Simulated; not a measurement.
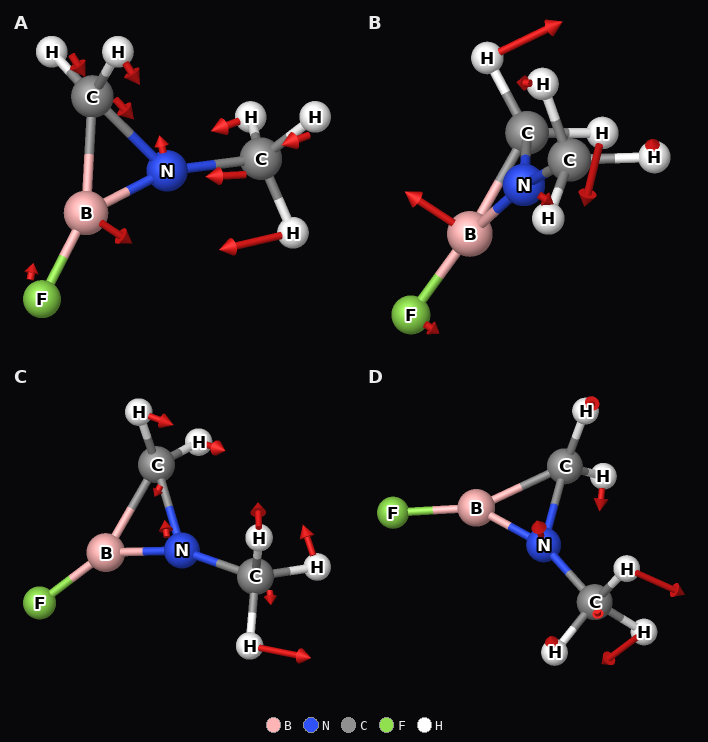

4 normal modes of one molecule or complex, as arrows. Harmonic vibrations computed with RKS PBE0-D4/def2-TZVP at a stationary point of the same level.

Question: Match the panels to the wavenumbers 114 cm⁻¹, 457 cm⁻¹, 802 cm⁻¹, 1195 cm⁻¹.

Answer: A: 802 cm⁻¹
B: 457 cm⁻¹, a torsion or out-of-plane motion in which bond lengths and bond angles hardly change
C: 1195 cm⁻¹
D: 114 cm⁻¹, a torsion or out-of-plane motion in which bond lengths and bond angles hardly change

Time and hardware: the PBE0-D4/def2-TZVP vibrational analysis behind this (10 atoms in its input) took 98 s of wall time on 4 threads of Arm Neoverse V1. The host was shared, and the program was a development build.
